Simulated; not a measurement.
## C2H3BClFS: molecular dynamics (part 1 of 5)

The run: molecular dynamics of C2H3BClFS. Method and program: RKS r2SCANh-D4/def2-SVP.

It belongs to a series of runs on one base structure; here: dynamics from the highest image of the converged band. Figures and captions count atoms from 1; the log counts them from 0 in places.

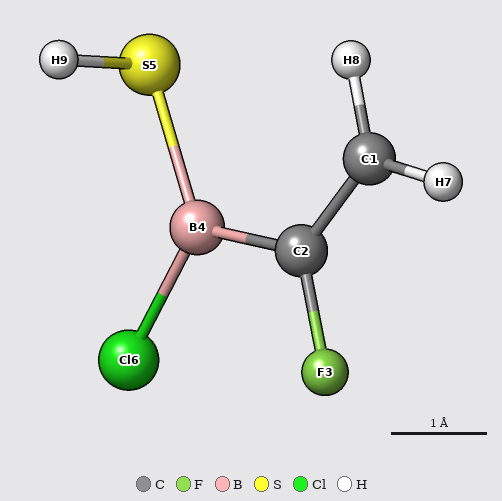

**Figure 1.** The structure as given in the input (ball-and-stick view, seen at a tilt; atoms are numbered from 1 in the order of the input).

## Input file
```yaml
crystal:
  periodic: [false, false, false]
  atoms:
    - { symbol: C, position_ang: [-0.100696, -1.499054, -0.137154] }
    - { symbol: C, position_ang: [0.268883, -0.454785, 0.620313] }
    - { symbol: F, position_ang: [0.97308, -0.687304, 1.74062] }
    - { symbol: B, position_ang: [-0.082165, 1.028336, 0.312863] }
    - { symbol: S, position_ang: [-0.983585, 1.507571, -1.233449] }
    - { symbol: Cl, position_ang: [0.35861, 2.238796, 1.497124] }
    - { symbol: H, position_ang: [0.157161, -2.520127, 0.15143] }
    - { symbol: H, position_ang: [-0.669904, -1.322484, -1.048674] }
    - { symbol: H, position_ang: [0.167116, 1.662753, -1.920173] }
basis:
  gaussian: { orbitals: def2-SVP }
hamiltonian:
  xc: r2scanh
  dispersion: d4
md:
  timestep: 0.5
  n_steps: 156
  ensemble: nve
  temperature: 300.0
  initial_velocities: maxwell_boltzmann
  seed: 8536
```

Hardware: 2 threads of Intel Xeon @ 2.90GHz (Ice Lake), 16 GiB of memory available, shared host.

Run as:
```bash
dft run input.yaml --threads 2 --pin off --max-ram 3072MiB --backend cpu --events-out ev --progress --plain --runs-dir out
```

## Output
```
Engine: dft, x86_64-unknown-linux-gnu
Functional definition: r2SCANh
  parameter a = 0.1
  parameter k0 = 0.174
  parameter k1 = 0.065
  parameter a1 = 4.9479
  exchange = (1 - a)*r2scan_x(k0 = k0, k1 = k1, a1 = a1) + a*exact_x
  correlation = r2scan_c
1153 factors; integrals over basis functions are off by at most 3.8e-4 eV
mean field evaluation 1: about -28855.0674 eV, gradient 3.8e1 eV
mean field evaluation 2: about -28850.9017 eV, gradient 5.0e1 eV
mean field evaluation 4: about -28858.7495 eV, gradient 4.5e0 eV
mean field evaluation 8: about -28858.8238 eV, gradient 1.0e-1 eV
mean field evaluation 16: about -28858.8238 eV, gradient 3.8e-5 eV
mean field -28858.82384289 eV, -1060.5422150129 hartree, gradient 3.8e-5 eV, S^2 0.000000; 0 other end points of the search recorded, 0 dependent functions left out
the calculation of the forces begins
reference -28858.82385015 eV, -1060.5422152796 hartree; 31, 31 occupied and 76, 76 virtual orbitals, 1153 factors
md step     0: t =     0.00 fs  T =   300.0 K  F+E_penalty+E_count = -28858.88950286 eV  E_kin = 0.271446 eV  conserved = -28858.61805686 eV  (27 SCF iters)
these checks for a lower state are left out or cut short: starts, cluster_reference, orbital_swaps, neighbouring_geometries, increment
1153 factors; integrals over basis functions are off by at most 3.6e-4 eV
mean field -28858.81632641 eV, -1060.5419387874 hartree, gradient 2.0e-5 eV, S^2 0.000000; 0 other end points of the search recorded, 0 dependent functions left out
the calculation of the forces begins
reference -28858.81633365 eV, -1060.5419390533 hartree; 31, 31 occupied and 76, 76 virtual orbitals, 1153 factors
md step     1: t =     0.50 fs  T =   291.8 K  F+E_penalty+E_count = -28858.88202293 eV  E_kin = 0.264050 eV  conserved = -28858.61797289 eV  (31 SCF iters)
[... from here on the SCF iterations and repeated set-up lines of each step are left out, up to the last step ...]
md step     2: t =     1.00 fs  T =   270.2 K  F+E_penalty+E_count = -28858.86210457 eV  E_kin = 0.244474 eV  conserved = -28858.61763104 eV  (31 SCF iters)
md step     3: t =     1.50 fs  T =   241.1 K  F+E_penalty+E_count = -28858.83526958 eV  E_kin = 0.218135 eV  conserved = -28858.61713453 eV  (31 SCF iters)
md step     4: t =     2.00 fs  T =   212.9 K  F+E_penalty+E_count = -28858.80933492 eV  E_kin = 0.192658 eV  conserved = -28858.61667716 eV  (31 SCF iters)
md step     5: t =     2.50 fs  T =   193.4 K  F+E_penalty+E_count = -28858.79142409 eV  E_kin = 0.174968 eV  conserved = -28858.61645562 eV  (25 SCF iters)
md step     6: t =     3.00 fs  T =   186.2 K  F+E_penalty+E_count = -28858.78499045 eV  E_kin = 0.168434 eV  conserved = -28858.61655692 eV  (25 SCF iters)
md step     7: t =     3.50 fs  T =   189.6 K  F+E_penalty+E_count = -28858.78849337 eV  E_kin = 0.171583 eV  conserved = -28858.61690991 eV  (25 SCF iters)
md step     8: t =     4.00 fs  T =   198.0 K  F+E_penalty+E_count = -28858.79646448 eV  E_kin = 0.179132 eV  conserved = -28858.61733268 eV  (31 SCF iters)
md step     9: t =     4.50 fs  T =   204.0 K  F+E_penalty+E_count = -28858.80225520 eV  E_kin = 0.184615 eV  conserved = -28858.61764045 eV  (31 SCF iters)
md step    10: t =     5.00 fs  T =   202.4 K  F+E_penalty+E_count = -28858.80088727 eV  E_kin = 0.183158 eV  conserved = -28858.61772969 eV  (31 SCF iters)
md step    11: t =     5.50 fs  T =   191.3 K  F+E_penalty+E_count = -28858.79071775 eV  E_kin = 0.173119 eV  conserved = -28858.61759910 eV  (31 SCF iters)
md step    12: t =     6.00 fs  T =   172.7 K  F+E_penalty+E_count = -28858.77354961 eV  E_kin = 0.156230 eV  conserved = -28858.61731997 eV  (31 SCF iters)
md step    13: t =     6.50 fs  T =   151.0 K  F+E_penalty+E_count = -28858.75358614 eV  E_kin = 0.136594 eV  conserved = -28858.61699164 eV  (31 SCF iters)
md step    14: t =     7.00 fs  T =   131.7 K  F+E_penalty+E_count = -28858.73589261 eV  E_kin = 0.119186 eV  conserved = -28858.61670696 eV  (25 SCF iters)
md step    15: t =     7.50 fs  T =   119.8 K  F+E_penalty+E_count = -28858.72491485 eV  E_kin = 0.108381 eV  conserved = -28858.61653418 eV  (25 SCF iters)
md step    16: t =     8.00 fs  T =   118.1 K  F+E_penalty+E_count = -28858.72336778 eV  E_kin = 0.106857 eV  conserved = -28858.61651060 eV  (25 SCF iters)
md step    17: t =     8.50 fs  T =   127.1 K  F+E_penalty+E_count = -28858.73161916 eV  E_kin = 0.114978 eV  conserved = -28858.61664160 eV  (25 SCF iters)
md step    18: t =     9.00 fs  T =   144.4 K  F+E_penalty+E_count = -28858.74760052 eV  E_kin = 0.130700 eV  conserved = -28858.61690026 eV  (25 SCF iters)
md step    19: t =     9.50 fs  T =   165.8 K  F+E_penalty+E_count = -28858.76725174 eV  E_kin = 0.150024 eV  conserved = -28858.61722776 eV  (28 SCF iters)
md step    20: t =    10.00 fs  T =   185.6 K  F+E_penalty+E_count = -28858.78548099 eV  E_kin = 0.167943 eV  conserved = -28858.61753759 eV  (31 SCF iters)
md step    21: t =    10.50 fs  T =   198.7 K  F+E_penalty+E_count = -28858.79754200 eV  E_kin = 0.179809 eV  conserved = -28858.61773309 eV  (31 SCF iters)
md step    22: t =    11.00 fs  T =   202.0 K  F+E_penalty+E_count = -28858.80054456 eV  E_kin = 0.182807 eV  conserved = -28858.61773765 eV  (31 SCF iters)
md step    23: t =    11.50 fs  T =   195.7 K  F+E_penalty+E_count = -28858.79459654 eV  E_kin = 0.177059 eV  conserved = -28858.61753733 eV  (31 SCF iters)
md step    24: t =    12.00 fs  T =   183.2 K  F+E_penalty+E_count = -28858.78295085 eV  E_kin = 0.165742 eV  conserved = -28858.61720843 eV  (31 SCF iters)
md step    25: t =    12.50 fs  T =   170.1 K  F+E_penalty+E_count = -28858.77077966 eV  E_kin = 0.153880 eV  conserved = -28858.61689986 eV  (31 SCF iters)
md step    26: t =    13.00 fs  T =   161.5 K  F+E_penalty+E_count = -28858.76288997 eV  E_kin = 0.146130 eV  conserved = -28858.61675958 eV  (31 SCF iters)
md step    27: t =    13.50 fs  T =   159.9 K  F+E_penalty+E_count = -28858.76149164 eV  E_kin = 0.144646 eV  conserved = -28858.61684603 eV  (31 SCF iters)
md step    28: t =    14.00 fs  T =   163.8 K  F+E_penalty+E_count = -28858.76531303 eV  E_kin = 0.148218 eV  conserved = -28858.61709463 eV  (31 SCF iters)
md step    29: t =    14.50 fs  T =   169.3 K  F+E_penalty+E_count = -28858.77055761 eV  E_kin = 0.153192 eV  conserved = -28858.61736555 eV  (31 SCF iters)
md step    30: t =    15.00 fs  T =   171.8 K  F+E_penalty+E_count = -28858.77300114 eV  E_kin = 0.155468 eV  conserved = -28858.61753298 eV  (31 SCF iters)
md step    31: t =    15.50 fs  T =   168.4 K  F+E_penalty+E_count = -28858.76993409 eV  E_kin = 0.152391 eV  conserved = -28858.61754283 eV  (31 SCF iters)
md step    32: t =    16.00 fs  T =   158.8 K  F+E_penalty+E_count = -28858.76105642 eV  E_kin = 0.143642 eV  conserved = -28858.61741430 eV  (31 SCF iters)
md step    33: t =    16.50 fs  T =   144.8 K  F+E_penalty+E_count = -28858.74824921 eV  E_kin = 0.131042 eV  conserved = -28858.61720710 eV  (31 SCF iters)
md step    34: t =    17.00 fs  T =   130.1 K  F+E_penalty+E_count = -28858.73468325 eV  E_kin = 0.117696 eV  conserved = -28858.61698772 eV  (31 SCF iters)
md step    35: t =    17.50 fs  T =   118.2 K  F+E_penalty+E_count = -28858.72377538 eV  E_kin = 0.106965 eV  conserved = -28858.61681084 eV  (31 SCF iters)
md step    36: t =    18.00 fs  T =   112.3 K  F+E_penalty+E_count = -28858.71829460 eV  E_kin = 0.101579 eV  conserved = -28858.61671553 eV  (31 SCF iters)
md step    37: t =    18.50 fs  T =   113.8 K  F+E_penalty+E_count = -28858.71971479 eV  E_kin = 0.102990 eV  conserved = -28858.61672507 eV  (25 SCF iters)
md step    38: t =    19.00 fs  T =   122.7 K  F+E_penalty+E_count = -28858.72783839 eV  E_kin = 0.110994 eV  conserved = -28858.61684483 eV  (28 SCF iters)
md step    39: t =    19.50 fs  T =   136.7 K  F+E_penalty+E_count = -28858.74073055 eV  E_kin = 0.123675 eV  conserved = -28858.61705578 eV  (31 SCF iters)
md step    40: t =    20.00 fs  T =   152.2 K  F+E_penalty+E_count = -28858.75504611 eV  E_kin = 0.137735 eV  conserved = -28858.61731159 eV  (31 SCF iters)
md step    41: t =    20.50 fs  T =   165.0 K  F+E_penalty+E_count = -28858.76680827 eV  E_kin = 0.149271 eV  conserved = -28858.61753704 eV  (31 SCF iters)
md step    42: t =    21.00 fs  T =   171.3 K  F+E_penalty+E_count = -28858.77260892 eV  E_kin = 0.154965 eV  conserved = -28858.61764401 eV  (31 SCF iters)
md step    43: t =    21.50 fs  T =   169.5 K  F+E_penalty+E_count = -28858.77096650 eV  E_kin = 0.153401 eV  conserved = -28858.61756556 eV  (31 SCF iters)
md step    44: t =    22.00 fs  T =   161.4 K  F+E_penalty+E_count = -28858.76330161 eV  E_kin = 0.146000 eV  conserved = -28858.61730207 eV  (31 SCF iters)
md step    45: t =    22.50 fs  T =   151.3 K  F+E_penalty+E_count = -28858.75384523 eV  E_kin = 0.136894 eV  conserved = -28858.61695116 eV  (31 SCF iters)
md step    46: t =    23.00 fs  T =   145.2 K  F+E_penalty+E_count = -28858.74807682 eV  E_kin = 0.131393 eV  conserved = -28858.61668391 eV  (31 SCF iters)
md step    47: t =    23.50 fs  T =   147.5 K  F+E_penalty+E_count = -28858.75010798 eV  E_kin = 0.133453 eV  conserved = -28858.61665543 eV  (31 SCF iters)
md step    48: t =    24.00 fs  T =   158.5 K  F+E_penalty+E_count = -28858.76036017 eV  E_kin = 0.143458 eV  conserved = -28858.61690187 eV  (31 SCF iters)
md step    49: t =    24.50 fs  T =   174.3 K  F+E_penalty+E_count = -28858.77503862 eV  E_kin = 0.157731 eV  conserved = -28858.61730806 eV  (31 SCF iters)
md step    50: t =    25.00 fs  T =   188.1 K  F+E_penalty+E_count = -28858.78786410 eV  E_kin = 0.170186 eV  conserved = -28858.61767761 eV  (31 SCF iters)
md step    51: t =    25.50 fs  T =   193.6 K  F+E_penalty+E_count = -28858.79304215 eV  E_kin = 0.175195 eV  conserved = -28858.61784722 eV  (31 SCF iters)
md step    52: t =    26.00 fs  T =   187.9 K  F+E_penalty+E_count = -28858.78777782 eV  E_kin = 0.170015 eV  conserved = -28858.61776259 eV  (31 SCF iters)
md step    53: t =    26.50 fs  T =   172.1 K  F+E_penalty+E_count = -28858.77318419 eV  E_kin = 0.155706 eV  conserved = -28858.61747840 eV  (31 SCF iters)
md step    54: t =    27.00 fs  T =   150.8 K  F+E_penalty+E_count = -28858.75351792 eV  E_kin = 0.136408 eV  conserved = -28858.61711005 eV  (31 SCF iters)
md step    55: t =    27.50 fs  T =   130.0 K  F+E_penalty+E_count = -28858.73443203 eV  E_kin = 0.117654 eV  conserved = -28858.61677800 eV  (31 SCF iters)
md step    56: t =    28.00 fs  T =   115.5 K  F+E_penalty+E_count = -28858.72110004 eV  E_kin = 0.104531 eV  conserved = -28858.61656865 eV  (25 SCF iters)
md step    57: t =    28.50 fs  T =   110.9 K  F+E_penalty+E_count = -28858.71682796 eV  E_kin = 0.100308 eV  conserved = -28858.61652044 eV  (29 SCF iters)
md step    58: t =    29.00 fs  T =   116.9 K  F+E_penalty+E_count = -28858.72240270 eV  E_kin = 0.105774 eV  conserved = -28858.61662858 eV  (25 SCF iters)
md step    59: t =    29.50 fs  T =   131.8 K  F+E_penalty+E_count = -28858.73613148 eV  E_kin = 0.119274 eV  conserved = -28858.61685747 eV  (31 SCF iters)
md step    60: t =    30.00 fs  T =   151.7 K  F+E_penalty+E_count = -28858.75439624 eV  E_kin = 0.137244 eV  conserved = -28858.61715238 eV  (31 SCF iters)
md step    61: t =    30.50 fs  T =   171.4 K  F+E_penalty+E_count = -28858.77255305 eV  E_kin = 0.155109 eV  conserved = -28858.61744396 eV  (31 SCF iters)
md step    62: t =    31.00 fs  T =   186.1 K  F+E_penalty+E_count = -28858.78607478 eV  E_kin = 0.168423 eV  conserved = -28858.61765148 eV  (31 SCF iters)
md step    63: t =    31.50 fs  T =   192.5 K  F+E_penalty+E_count = -28858.79183881 eV  E_kin = 0.174141 eV  conserved = -28858.61769809 eV  (31 SCF iters)
md step    64: t =    32.00 fs  T =   189.9 K  F+E_penalty+E_count = -28858.78932004 eV  E_kin = 0.171782 eV  conserved = -28858.61753794 eV  (31 SCF iters)
md step    65: t =    32.50 fs  T =   181.3 K  F+E_penalty+E_count = -28858.78124147 eV  E_kin = 0.164047 eV  conserved = -28858.61719433 eV  (31 SCF iters)
md step    66: t =    33.00 fs  T =   172.8 K  F+E_penalty+E_count = -28858.77312056 eV  E_kin = 0.156338 eV  conserved = -28858.61678214 eV  (31 SCF iters)
md step    67: t =    33.50 fs  T =   171.3 K  F+E_penalty+E_count = -28858.77143396 eV  E_kin = 0.154955 eV  conserved = -28858.61647849 eV  (31 SCF iters)
md step    68: t =    34.00 fs  T =   181.8 K  F+E_penalty+E_count = -28858.78088968 eV  E_kin = 0.164452 eV  conserved = -28858.61643740 eV  (25 SCF iters)
md step    69: t =    34.50 fs  T =   204.9 K  F+E_penalty+E_count = -28858.80210207 eV  E_kin = 0.185406 eV  conserved = -28858.61669570 eV  (31 SCF iters)
md step    70: t =    35.00 fs  T =   236.4 K  F+E_penalty+E_count = -28858.83104419 eV  E_kin = 0.213898 eV  conserved = -28858.61714602 eV  (31 SCF iters)
md step    71: t =    35.50 fs  T =   268.6 K  F+E_penalty+E_count = -28858.86066975 eV  E_kin = 0.243069 eV  conserved = -28858.61760053 eV  (31 SCF iters)
md step    72: t =    36.00 fs  T =   293.8 K  F+E_penalty+E_count = -28858.88377390 eV  E_kin = 0.265881 eV  conserved = -28858.61789298 eV  (31 SCF iters)
md step    73: t =    36.50 fs  T =   306.8 K  F+E_penalty+E_count = -28858.89558065 eV  E_kin = 0.277635 eV  conserved = -28858.61794580 eV  (31 SCF iters)
md step    74: t =    37.00 fs  T =   306.4 K  F+E_penalty+E_count = -28858.89501956 eV  E_kin = 0.277245 eV  conserved = -28858.61777470 eV  (31 SCF iters)
md step    75: t =    37.50 fs  T =   295.2 K  F+E_penalty+E_count = -28858.88455945 eV  E_kin = 0.267104 eV  conserved = -28858.61745561 eV  (31 SCF iters)
md step    76: t =    38.00 fs  T =   278.5 K  F+E_penalty+E_count = -28858.86906544 eV  E_kin = 0.251980 eV  conserved = -28858.61708589 eV  (31 SCF iters)
md step    77: t =    38.50 fs  T =   262.5 K  F+E_penalty+E_count = -28858.85426249 eV  E_kin = 0.237502 eV  conserved = -28858.61676006 eV  (29 SCF iters)
md step    78: t =    39.00 fs  T =   252.7 K  F+E_penalty+E_count = -28858.84522174 eV  E_kin = 0.228667 eV  conserved = -28858.61655518 eV  (31 SCF iters)
md step    79: t =    39.50 fs  T =   252.7 K  F+E_penalty+E_count = -28858.84512511 eV  E_kin = 0.228605 eV  conserved = -28858.61652029 eV  (31 SCF iters)
md step    80: t =    40.00 fs  T =   262.8 K  F+E_penalty+E_count = -28858.85449107 eV  E_kin = 0.237825 eV  conserved = -28858.61666626 eV  (31 SCF iters)
md step    81: t =    40.50 fs  T =   280.8 K  F+E_penalty+E_count = -28858.87102400 eV  E_kin = 0.254066 eV  conserved = -28858.61695824 eV  (31 SCF iters)
md step    82: t =    41.00 fs  T =   301.6 K  F+E_penalty+E_count = -28858.89019809 eV  E_kin = 0.272883 eV  conserved = -28858.61731555 eV  (31 SCF iters)
md step    83: t =    41.50 fs  T =   319.3 K  F+E_penalty+E_count = -28858.90655644 eV  E_kin = 0.288932 eV  conserved = -28858.61762460 eV  (31 SCF iters)
md step    84: t =    42.00 fs  T =   329.1 K  F+E_penalty+E_count = -28858.91549915 eV  E_kin = 0.297731 eV  conserved = -28858.61776798 eV  (31 SCF iters)
md step    85: t =    42.50 fs  T =   328.7 K  F+E_penalty+E_count = -28858.91508601 eV  E_kin = 0.297417 eV  conserved = -28858.61766897 eV  (31 SCF iters)
md step    86: t =    43.00 fs  T =   320.3 K  F+E_penalty+E_count = -28858.90716096 eV  E_kin = 0.289822 eV  conserved = -28858.61733905 eV  (31 SCF iters)
md step    87: t =    43.50 fs  T =   309.7 K  F+E_penalty+E_count = -28858.89709202 eV  E_kin = 0.280193 eV  conserved = -28858.61689924 eV  (31 SCF iters)
md step    88: t =    44.00 fs  T =   304.3 K  F+E_penalty+E_count = -28858.89185219 eV  E_kin = 0.275309 eV  conserved = -28858.61654278 eV  (31 SCF iters)
md step    89: t =    44.50 fs  T =   310.1 K  F+E_penalty+E_count = -28858.89705962 eV  E_kin = 0.280623 eV  conserved = -28858.61643698 eV  (31 SCF iters)
md step    90: t =    45.00 fs  T =   329.2 K  F+E_penalty+E_count = -28858.91444625 eV  E_kin = 0.297822 eV  conserved = -28858.61662416 eV  (31 SCF iters)
md step    91: t =    45.50 fs  T =   358.3 K  F+E_penalty+E_count = -28858.94121211 eV  E_kin = 0.324214 eV  conserved = -28858.61699828 eV  (31 SCF iters)
md step    92: t =    46.00 fs  T =   391.5 K  F+E_penalty+E_count = -28858.97159955 eV  E_kin = 0.354221 eV  conserved = -28858.61737861 eV  (31 SCF iters)
md step    93: t =    46.50 fs  T =   422.2 K  F+E_penalty+E_count = -28858.99962352 eV  E_kin = 0.382008 eV  conserved = -28858.61761585 eV  (31 SCF iters)
md step    94: t =    47.00 fs  T =   446.2 K  F+E_penalty+E_count = -28859.02138841 eV  E_kin = 0.403734 eV  conserved = -28858.61765446 eV  (31 SCF iters)
md step    95: t =    47.50 fs  T =   462.5 K  F+E_penalty+E_count = -28859.03602639 eV  E_kin = 0.418499 eV  conserved = -28858.61752759 eV  (31 SCF iters)
md step    96: t =    48.00 fs  T =   473.0 K  F+E_penalty+E_count = -28859.04527091 eV  E_kin = 0.427957 eV  conserved = -28858.61731341 eV  (28 SCF iters)
md step    97: t =    48.50 fs  T =   481.0 K  F+E_penalty+E_count = -28859.05227683 eV  E_kin = 0.435183 eV  conserved = -28858.61709416 eV  (30 SCF iters)
md step    98: t =    49.00 fs  T =   490.0 K  F+E_penalty+E_count = -28859.06033112 eV  E_kin = 0.443399 eV  conserved = -28858.61693171 eV  (30 SCF iters)
md step    99: t =    49.50 fs  T =   502.9 K  F+E_penalty+E_count = -28859.07185138 eV  E_kin = 0.454991 eV  conserved = -28858.61686035 eV  (30 SCF iters)
md step   100: t =    50.00 fs  T =   520.4 K  F+E_penalty+E_count = -28859.08780459 eV  E_kin = 0.470912 eV  conserved = -28858.61689250 eV  (30 SCF iters, 3 dispersion substeps)
md step   101: t =    50.50 fs  T =   542.1 K  F+E_penalty+E_count = -28859.10750885 eV  E_kin = 0.490488 eV  conserved = -28858.61702062 eV  (30 SCF iters, 3 dispersion substeps)
md step   102: t =    51.00 fs  T =   565.4 K  F+E_penalty+E_count = -28859.12876931 eV  E_kin = 0.511550 eV  conserved = -28858.61721974 eV  (30 SCF iters, 3 dispersion substeps)
md step   103: t =    51.50 fs  T =   586.7 K  F+E_penalty+E_count = -28859.14832209 eV  E_kin = 0.530877 eV  conserved = -28858.61744471 eV  (30 SCF iters, 3 dispersion substeps)
md step   104: t =    52.00 fs  T =   602.3 K  F+E_penalty+E_count = -28859.16260710 eV  E_kin = 0.544976 eV  conserved = -28858.61763080 eV  (30 SCF iters, 3 dispersion substeps)
```

Run time: the r2SCANh-D4/def2-SVP dynamics run behind this (9 atoms in its input) took 11 min of wall time on 2 threads of Intel Xeon Platinum 8375C (Ice Lake). The machine was shared with other jobs. The program was a development build.
